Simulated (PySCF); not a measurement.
**One shape, several levels: AlI (SMILES [Al][I])**

Wanted: a comparison of 6 runs (B3LYP/STO-3G, M06-2X/STO-3G, r2SCAN/STO-3G, wB97X-V/STO-3G, MP2/STO-3G, NEVPT2(2,2)/STO-3G) of AlI. The job is set up through a Python script.

The calculation is run with PySCF 2.14.0.

3 further runs of the same task are left out: 1 that didn't finish, 2 set aside as unsound or not needed.

## (1) Starting point

The species is AlI (2 atoms), meant as a singlet with charge 0. As SMILES, `[Al][I]`. The Al1–I2 distance was set to 4.567 Å, away from the relaxed value.

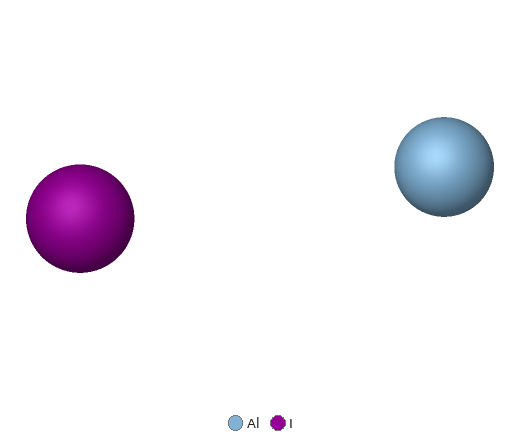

The structure, seen from a chosen angle (aluminium light blue, iodine purple).

## (2) A single-point energy at B3LYP/STO-3G (run 1)

File input.py:

```python
from pyscf import gto, dft

mol = gto.M(
    atom='''
Al     0.000000     0.000000    -2.029698
I      0.000000     0.000000     2.537102
''',
    max_memory=1860,
    charge=0,
    verbose=3,
    basis='sto-3g',
)

mf = dft.RKS(mol, xc='b3lyp')
mf.grids.level = 5
mf.conv_tol = 1e-10
mf.kernel()
if not mf.converged:
    mf = mf.newton().run(mf.mo_coeff, mf.mo_occ)

e_final = mf.e_tot
print('E = %.10f Eh' % e_final)
```

On the command line:

```bash
$ OMP_NUM_THREADS=1 python input.py
```

Output:

```text
converged SCF energy = -7092.22646175276
E = -7092.2264617528 Eh
```

Wall time 3 s (1 thread of Intel Xeon Platinum 8375C at 2.90GHz (Ice Lake), shared host); peak memory 0.22 GiB.

## (3) A single-point energy at M06-2X/STO-3G (run 2)

File job.py:

```python
from pyscf import gto, dft

mol = gto.Mole()
mol.atom = [
    ('Al', (0.000000, 0.000000, -2.029698)),
    ('I', (0.000000, 0.000000, 2.537102)),
]
mol.spin = 0
mol.basis = 'sto-3g'
mol.max_memory = 1860
mol.verbose = 4
mol.build()

ks = dft.RKS(mol)
ks.xc = 'm06-2x'
ks.grids.level = 5
ks.conv_tol = 1e-10
ks.kernel()
if not ks.converged:
    ks = ks.newton().run(ks.mo_coeff, ks.mo_occ)

etot = ks.e_tot
print('E(%s) = %.9f' % ('M06-2X', etot))
```

On the command line:

```bash
$ OMP_NUM_THREADS=1 python job.py
```

Output:

```text
PySCF version 2.14.0

[INPUT] num. atoms = 2
[INPUT] num. electrons = 66
[INPUT] charge = 0
[INPUT] spin (= nelec alpha-beta = 2S) = 0
[INPUT] symmetry False subgroup None
[INPUT] Mole.unit = angstrom
[INPUT] Symbol           X                Y                Z      unit          X                Y                Z       unit  Magmom
[INPUT]  1 Al     0.000000000000   0.000000000000  -2.029698000000 AA    0.000000000000   0.000000000000  -3.835573335577 Bohr   0.0
[INPUT]  2 I      0.000000000000   0.000000000000   2.537102000000 AA    0.000000000000   0.000000000000   4.794427930086 Bohr   0.0

nuclear repulsion = 79.8377634938863
number of shells = 16
number of NR pGTOs = 108
number of NR cGTOs = 36
basis = sto-3g
ecp = {}

[... 54 lines left out ...]
converged SCF energy = -7092.47689144278
E(M06-2X) = -7092.476891443
```

Wall time 3.9 s (1 thread of Intel Xeon Platinum 8375C at 2.90GHz (Ice Lake), shared host); peak memory 0.24 GiB.

Runs 3 to 4 aren't shown in full; the table further down has their settings and results.

## (4) A single-point energy at MP2/STO-3G (run 5)

File job.py:

```python
from pyscf import gto, mp

mol = gto.M(
    atom='''
Al     0.000000     0.000000    -3.835573
I      0.000000     0.000000     4.794428
''',
    basis='sto-3g',
    spin=0,
    unit='bohr',
    verbose=3,
    max_memory=1860,
)

myscf = mol.RHF()
myscf.conv_tol = 1e-10
myscf.kernel()
if not myscf.converged:
    myscf = myscf.newton().run(myscf.mo_coeff, myscf.mo_occ)

pt = mp.MP2(myscf, frozen=23).run()
etot = pt.e_tot
print('Final energy', etot)
```

On the command line:

```bash
$ OMP_NUM_THREADS=1 python job.py
```

Output:

```text
converged SCF energy = -7089.60372618464
E(RMP2) = -7089.62570281056  E_corr = -0.0219766259143164
E(SCS-RMP2) = -7089.63009620398  E_corr = -0.0263700193327547
Final energy -7089.625702810557
```

Run time: 0.73 s. Hardware: 1 thread of Intel Xeon Platinum 8375C at 2.90GHz (Ice Lake), shared host; peak memory 0.12 GiB.

## (5) The energy at NEVPT2(2,2)/STO-3G (run 6)

File run.py:

```python
import numpy
from pyscf import gto, scf, mp, mcscf, mrpt

mol = gto.M(
    atom='''
Al   0.000000   0.000000  -2.029698
I    0.000000   0.000000   2.537102
''',
    basis='sto-3g',
    charge=0,
    max_memory=1860,
    spin=0,
    verbose=3,
)

mf = mol.RHF()
mf.conv_tol = 1e-10
mf.kernel()
if not mf.converged:
    mf = mf.newton().run(mf.mo_coeff, mf.mo_occ)

pt = mp.MP2(scf.addons.convert_to_uhf(mf)).run()
noons, natorbs = mcscf.addons.make_natural_orbitals(pt)
print('natural occupations', numpy.round(noons[:40], 4))
cas = mcscf.CASSCF(mf, 2, 2)
cas.fix_spin_(ss=0.0)
cas.natorb = True
cas.kernel(natorbs)
e_pt2 = mrpt.NEVPT(cas).kernel()
e_final = cas.e_tot + e_pt2
print('E = %.10f Eh' % e_final)
```

On the command line:

```bash
$ OMP_NUM_THREADS=1 python run.py
```

Output:

```text
converged SCF energy = -7089.60372618017
E(UMP2) = -7089.63238018628  E_corr = -0.0286540061114931
E(SCS-UMP2) = -7089.6364233239  E_corr = -0.0326971437280585
natural occupations [2.     2.     2.     2.     2.     2.     2.     2.     2.     2.
 2.     2.     2.     2.     2.     2.     2.     2.     2.     2.
 2.     2.     2.     2.     2.     2.     2.     2.     1.9995 1.9993
 1.9993 1.9993 1.965  0.0126 0.0125 0.0125]
CASSCF energy = -7089.61757260123
CASCI E = -7089.61757260123  E(CI) = -1.40281082955607  S^2 = 0.0000000
Sr    (-1)',   E = -0.00000000000000
Si    (+1)',   E = 0.00000000014762
Sijrs (0)  ,   E = -0.00294186291291
Sijr  (+1) ,   E = -0.00296591541580
Srsi  (-1) ,   E = -0.00004691111638
Srs   (-2) ,   E = -0.00983520989016
Sij   (+2) ,   E = -0.00060332339906
Sir   (0)' ,   E = -0.00000136806491
Nevpt2 Energy = -0.016394590651584
E = -7089.6339671919 Eh
```

Run time: 0.85 s. Hardware: 1 thread of Intel Xeon Platinum 8375C at 2.90GHz (Ice Lake), shared host; peak memory 0.13 GiB.

## (6) Overview of the runs

| run | level | nlc grid | integration grid | energy (Eh) | dipole moment (D) of the reference | HOMO energy (eV) | LUMO energy (eV) | wall time |
| --- | --- | --- | --- | --- | --- | --- | --- | --- |
| 1 | B3LYP/STO-3G | – | 5 | -7092.226462 | 15.53 | -0.13 | 0.80 | 3 s |
| 2 | M06-2X/STO-3G | – | 5 | -7092.476891 | 17.75 | -0.81 | 1.55 | 3.9 s |
| 3 | r2SCAN/STO-3G | – | 5 | -7092.373226 | 14.96 | 0.27 | 0.39 | 37 s |
| 4 | wB97X-V/STO-3G | 1 | 5 | -7091.864165 | 19.20 | -1.75 | 2.41 | 12 s |
| 5 | MP2/STO-3G | – | – | -7089.625703 | 21.08 | -1.36 | 3.90 | 0.73 s |
| 6 | NEVPT2(2,2)/STO-3G | – | – | -7089.633967 | 21.08 | -1.36 | 3.90 | 0.85 s |

## (7) Summary of results

| quantity | value |
| --- | --- |
| run 6: total energy | -7089.63397 Eh |
| run 6: dipole moment (Hartree–Fock density) | 21.08 D |
| run 6: HOMO energy (Hartree–Fock orbitals) | -1.36 eV |
| run 6: LUMO energy (Hartree–Fock orbitals) | 3.90 eV |
| run 6: HOMO–LUMO gap (Hartree–Fock orbitals) | 5.26 eV |

Over runs 1, 2, 3, 4 the dipole moment (its size) runs from 14.96 D (r2SCAN/STO-3G) to 19.20 D (wB97X-V/STO-3G). Over runs 1, 2, 3, 4 the HOMO–LUMO gap runs from 0.12 eV (r2SCAN/STO-3G) to 4.16 eV (wB97X-V/STO-3G). Totals of different functionals can't be ranked against each other. In runs 1, 2, 3, 4, 5, 6 the basis is minimal, so the values are rough. In runs 1, 2, 3, 4, 5, 6 relativity is left out where basis or elements ask for it. All runs together took 57 s, the longest 37 s.
